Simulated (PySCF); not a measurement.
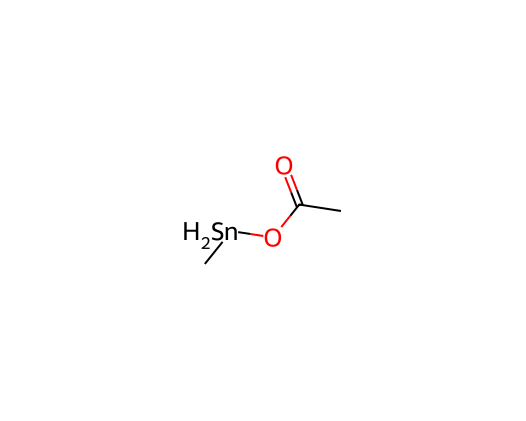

Simulated data, not a measurement (program: PySCF).

Question: Transcribe the drawing into SMILES.

Answer: [CH3][SnH2][O]C(C)=O

Question: What is the molecular formula?

Answer: C3H8O2Sn.

Cost: the PBE0-D3(BJ)/def2-SVP geometry optimisation behind this (14 atoms in its input) needed 3.1 min of wall time on one thread of AMD EPYC, with a peak memory of 0.52 GiB. The host was shared with other jobs.
